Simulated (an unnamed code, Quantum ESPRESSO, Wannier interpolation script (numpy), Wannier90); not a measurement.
**Is 2H YF2 monolayer topological?**

Do the filled bands of 2H YF2 monolayer carry a topological index?

Calculated with the unnamed code; PBE, plane waves, spinors with spin–orbit coupling.

### 1. The structure

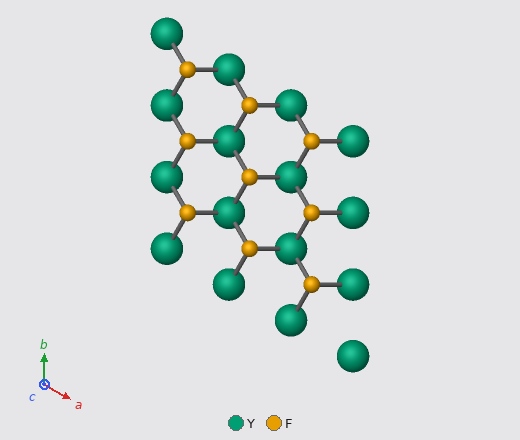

The starting structure, seen from above (yttrium teal, fluorine orange). 3×3×1 cells are drawn. Bonds to atoms that aren't drawn are left out. Some periodic images of atoms are drawn too.

The cell holds 3 atoms: 1 Y and 2 F. Cell: a = 3.147 Å, b = 3.147 Å, c = 16.200 Å, α = 90.0°, β = 90.0°, γ = 120.0°. own sheet built from covalent radii, 13 A of vacuum; start for a relaxation. Vacuum lies along c.

As a file:

```
Y F
1.0
     3.14678    0.00000    0.00000
    -1.57339    2.72519    0.00000
     0.00000    0.00000   16.20000
Y F
1 2
Direct
  0.00000 0.00000 0.50000
  0.33333 0.66667 0.59874
  0.33333 0.66667 0.40126
```

 

### 2. Coarse relaxation

The built sheet is only a guess, so atoms and in-plane cell are relaxed first, cheaply: no spin–orbit coupling and a coarse mesh. The height of the cell is held.

input.yaml reads:

```yaml
crystal:
  lattice:
    - [3.14678, 0.0, 0.0]
    - [-1.57339, 2.725191, 0.0]
    - [0.0, 0.0, 16.2]
  atoms:
    - { symbol: "Y", position: [0.0, 0.0, 0.5], spin: 1.0 }
    - { symbol: F, position: [0.33333333, 0.66666667, 0.59873771] }
    - { symbol: F, position: [0.33333333, 0.66666667, 0.40126229] }
magnetization:
  spin_polarized: true
kpoints:
  mp_grid: { grid: [6, 6, 1] }
scf:
  occupations: { method: fermi_dirac, width: 0.05 }
  max_iter: 100
  lower_state_search: "off"
hamiltonian:
  xc: pbe
  pseudopotentials: { kind: paw, paw: { folder: soft_1 } }
relax:
  adjacent_minimum: "off"
  f_tol: 0.05
  max_steps: 40
  cell: { fix: [c, alpha, beta] }
```

Run with:

```console
$ dft run input.yaml --threads 4 --pin off --max-ram 10240MiB --backend cpu --events-out ev --progress --plain --runs-dir out
```

Numbers of over 12 decimals in the logs are rounded to 6 here.

The program printed:

```text
Engine: dft, aarch64-unknown-linux-gnu
Pseudopotentials: kind: paw
Pseudopotential: Y, paw, valence charge 11, recommended cutoff 420 eV (normal), soft_1/Y.paw
Pseudopotential: F, paw, valence charge 7, recommended cutoff 420 eV (normal), soft_1/F.paw
Functional definition: PBE
  parameter kappa = 0.804
  parameter beta = 0.066725
[...]
cell:  # Å, volume = 163.0030 Å³
    - [3.408591, 0, 0.0]
    - [-1.704296, 2.951927, 0.0]
    - [0.0, 0.0, 16.2]
  atoms:
    - { symbol: Y, position: [3.7007434429898743e-17, 3.289549685743081e-17, 0.5] }
    - { symbol: F, position: [0.333333, 0.666667, 0.580307] }
    - { symbol: F, position: [0.333333, 0.666667, 0.419693] }
[key lines of the parts left out:]
SCF converged after 6 iterations
Magnetization: 1.0000 μB (13.0000 up, 12.0000 down)
Free energy (F): -5469.687804 eV
Fermi energy:    0.378173 eV
P = ⅓ Tr σ = 0.0017 GPa (0.017 kbar)
```

Wall time 6.3 s (4 threads of Arm Neoverse V2, shared host); peak memory 0.39 GiB.

Step by step:

| step | energy less that of the first step (eV) | largest force component (eV/Å) | pressure (GPa) | volume (Å³) |
| --- | --- | --- | --- | --- |
| 1 | 0.0000 | 1.9492 | -0.21 | 138.92 |
| 2 | -0.5972 | 0.4151 | 1.84 | 144.76 |
| 3 | -0.7882 | 0.0292 | 0.19 | 158.91 |
| 4 | -0.7889 | 0.0075 | -0.08 | 160.24 |
| 5* | -0.8290 | 0.0038 | 0.34 | 160.24 |
| 6 | -0.8320 | 0.0104 | 0.07 | 162.52 |
| 7 | -0.8318 | 0.0024 | 0.00 | 163.00 |
| 8* | -0.8335 | 0.0022 | 0.00 | 163.00 |

Relaxation steps marked * repeat the geometry before them on a plane-wave basis chosen anew for their cell, so energy and pressure can jump there.

The run keeps the 12 symmetry operations that it works with, so distortions that break them were not tested.

| cell as run | before | after | change |
| --- | --- | --- | --- |
| a (Å) | 3.147 | 3.409 | +8.3 % |
| b (Å) | 3.147 | 3.409 | +8.3 % |

The atoms that moved most (Å, along periodic axes as changes of fractional coordinates times the final cell, across vacuum about the mean position):

| atom | dx | dy | dz | length |
| --- | --- | --- | --- | --- |
| F3 | 0.000 | 0.000 | 0.299 | 0.299 |
| F2 | 0.000 | 0.000 | -0.299 | 0.299 |

Final coordinates:

```cif
data_structure
_symmetry_space_group_name_H-M 'P 1'
_symmetry_Int_Tables_number 1
_cell_length_a 3.4086
_cell_length_b 3.4086
_cell_length_c 16.2000
_cell_angle_alpha 90.000
_cell_angle_beta 90.000
_cell_angle_gamma 120.000
_cell_volume 163.00
loop_
_atom_site_label
_atom_site_type_symbol
_atom_site_fract_x
_atom_site_fract_y
_atom_site_fract_z
_atom_site_occupancy
Y1 Y 0.00000 0.00000 0.50000 1
F2 F 0.33333 0.66667 0.58031 1
F3 F 0.33333 0.66667 0.41969 1
```

### 3. Relaxation

A finer mesh and a tighter force limit carry the relaxation on; a new start also renews the basis for the changed cell.

input.yaml, the sections that differ from step 2:

```yaml
crystal:
  lattice:
    - [3.408591411, 0.0, 0.0]
    - [-1.7042957055, 2.9519267531, 0.0]
    - [0.0, 0.0, 16.2]
  atoms:
    - { symbol: "Y", position: [0.0, 0.0, 0.5], spin: 1.0 }
    - { symbol: F, position: [0.3333333333, 0.6666666667, 0.5803073375] }
    - { symbol: F, position: [0.3333333333, 0.6666666667, 0.4196926625] }
kpoints:
  mp_grid: { grid: [8, 8, 1] }
relax:
  adjacent_minimum: "off"
  f_tol: 0.01
  max_steps: 60
  cell: { fix: [c, alpha, beta] }
# magnetization, scf, hamiltonian: as in step 2
```

The program printed:

```text
[...]
Crystal: 3 atoms, lattice volume = 163.003 Å³
Basis set: ecut = 420 eV, 3187 PW (Γ), exchange–correlation on 48×48×240 points (8 copies of the dense FFT grid, shifted against one another)
Bands: 17, of which v1, the nominal top of the filled ones, is band 13 counted from 1 (12 counted from 0)
Symmetry: 12 space group operations
[...]
--- Relaxed structure (1 steps of the walk, 1 accepted, 1 SCFs on fresh bases) ---
[...]
cell:  # Å, volume = 163.0030 Å³
    - [3.408591, 0.0, 0.0]
    - [-1.704296, 2.951927, 0.0]
    - [0.0, 0.0, 16.2]
  atoms:
    - { symbol: Y, position: [0.0, -2.8783559898885975e-17, 0.500000] }
    - { symbol: F, position: [0.333333, 0.666667, 0.580307] }
    - { symbol: F, position: [0.333333, 0.666667, 0.419693] }
[key lines of the parts left out:]
SCF converged after 5 iterations
Magnetization: 1.0000 μB (13.0000 up, 12.0000 down)
Free energy (F): -5469.688013 eV
Fermi energy:    0.386879 eV
P = ⅓ Tr σ = 0.0011 GPa (0.011 kbar)
```

Wall time 2.4 s (4 threads); peak memory 0.4 GiB.

Little changed from the start: no atom moved by 0.005 Å and no cell edge by 0.1 %.

The relaxations use PAW potentials, the runs below norm-conserving ones.

### 4. Self-consistent run, the unnamed code

Spin–orbit coupling can change the order of the bands, so the run uses two-component states.

Starting order: parallel moments, majority spin along (0.00, 0.00, 1.00).

input.yaml reads:

```yaml
crystal:
  lattice:
    - [3.408591411, 0.0, 0.0]
    - [-1.7042957055, 2.9519267531, 0.0]
    - [0.0, 0.0, 16.2]
  atoms:
    - { symbol: "Y", position: [0.0, 0.0, 0.5], spin: 1.0, spin_axis: [0.0, 0.0, 1.0] }
    - { symbol: F, position: [0.3333333333, 0.6666666667, 0.5803073375] }
    - { symbol: F, position: [0.3333333333, 0.6666666667, 0.4196926625] }
kpoints:
  mp_grid: { grid: [7, 7, 1] }
  band_path:
    path:
      - [0.0, 0.0, 0.0]
      - [0.5, 0.0, 0.0]
      - [0.3333333333, 0.3333333333, 0.0]
      - [0.0, 0.0, 0.0]
    npoints: 15
scf:
  occupations: { method: fermi_dirac, width: 0.05 }
  n_extra_bands: 13
  max_iter: 120
  lower_state_search: "off"
hamiltonian:
  xc: pbe
  pseudopotentials: { kind: nc_fr }
magnetization:
  noncollinear: true
  spin_orbit: true
basis:
  ecutwfc: 910.0
output:
  write_bands: true
  eigenvalues: true
checkpoint:
  write: ck
```

The program printed:

```text
Warning: basis.ecutwfc = 910 eV is below the records' recommended 1142.878222 eV, and the density's cutoff is lower with it unless basis.ecutrho_ratio is high enough to keep the records' density cutoff: compare with a run at a higher cutoff
[...]
Crystal: 3 atoms, lattice volume = 163.003 Å³
Basis set: ecut = 910 eV, 10225 PW (Γ)
[...]
k-point 0: bands = [... 21 lower, -6.6004, -6.0103, -5.9594, -0.5959, 0.9262, 1.6858, 1.9996, 2.3662, ... 9 higher]
  k-point 1: bands = [... 21 lower, -6.6755, -5.9765, -5.9233, -0.3624, 1.2824, 1.7946, 2.0169, 2.6488, ... 9 higher]
  k-point 2: bands = [... 21 lower, -6.6317, -5.9714, -5.9160, -0.3214, 1.2150, 2.5076, 2.6116, 2.8426, ... 9 higher]
  k-point 11: bands = [... 21 lower, -6.5283, -6.0388, -5.9846, -0.1994, 1.4266, 2.6921, 3.1189, 3.2573, ... 9 higher]
[key lines of the parts left out:]
SCF converged after 13 iterations
Magnetization: |M| = 0.9999 μB,  M = (-0.0000, +0.0000, +0.9999) μB
Free energy (F): -2457.000044 eV
Fermi energy:    0.412537 eV
```

Run time: 45 s. Hardware: 4 threads; peak memory 1.6 GiB.

Numbers from this step:

| Quantity | Value |
| --- | --- |
| Fermi energy | 0.4125 eV |
| gap, the smaller of mesh and path | 1.106 eV |
| magnetization | 0.9999 μB |

The run ends ferromagnetic, in the typed pattern.

The cutoff lies under the one recommended for these potentials, to save time; total energies need not be converged at it.

### 5. Topological invariants

The run restarts from the converged density, follows the filled states over planes of the zone, and reads parities where the symmetry of the state allows it.

input.yaml, the sections that differ from step 4:

```yaml
kpoints:
  mp_grid: { grid: [7, 7, 1] }
checkpoint:
  read: ck
output:
  topological_invariants: true
# crystal, scf, hamiltonian, magnetization, basis: as in step 4
```

The program printed:

```text
[...]
Crystal: 3 atoms, lattice volume = 163.003 Å³
Basis set: ecut = 910 eV, 10225 PW (Γ)
Bands: 38, of which v1, the nominal top of the filled ones, is band 25 counted from 1 (24 counted from 0)
Symmetry: 6 space group operations + 6 with time reversal
[...]
k-points: 12 of 49 (time reversal used)
[...]
the run has no time-reversal symmetry; each plane has a Chern number C
  bands 25 and 26 are separated throughout the plane, as estimated from the states at the SCF's k-points
  smallest direct gap kept (no minimum is searched for): 1.4614 eV, known to 1.1e-3 eV, at k = (0.5000, 0.9948, 0.0000) in reciprocal vectors
  plane       C
  k3 = 0      0
[key lines of the parts left out:]
Converged-ψ floor refinement (derivative, response, wavefunction or occupation consumer): ⟨swp⟩=10.1  Hψ=2475  notcnv=0
SCF converged after 2 iterations
Magnetization: |M| = 0.9999 μB,  M = (-0.0000, -0.0000, +0.9999) μB
Free energy (F): -2457.000044 eV
Fermi energy:    0.412494 eV
```

It took 43 s on 4 threads; peak memory 1.5 GiB; 2.7 min of CPU time.

Planes of the zone:

| normal | place | result |
| --- | --- | --- |
| b3 | centre | Chern number 0 |

All planes carry Chern number 0, so the filled bands give no quantised Hall current.

### 6. Summary of results

```json
{
 "direct gap between filled and empty bands": "open",
 "Chern numbers of the planes": "0"
}
```

All planes carry Chern number 0, so the filled bands give no quantised Hall current. The typed magnetic state was kept; it was not shown to be the lowest, and a real sample may order otherwise. Without a Hubbard U, semilocal functionals describe the d shells of such compounds poorly.

[Logs and program files are shortened in this print: banners, set-up blocks, solver, clock and traceback lines can be left out without a mark of their own.]

[Logs are printed without paths, hosts, clocks, repeated set-up lines and the standing remarks that a program may print on its own settings, such as how far it seeks lower states.]

[Hosts, paths, dates, database ids (printed as entryN), source tags and the programs' standing remarks are cut or masked in the printed files.]

[Where a cell is said to come from a database of computed structures, the database is the Materials Project.]

[Lattice constants of own cells that a recipe calls measured were typed without a cited source.]

[This study's Quantum ESPRESSO runs used version 7.5.]
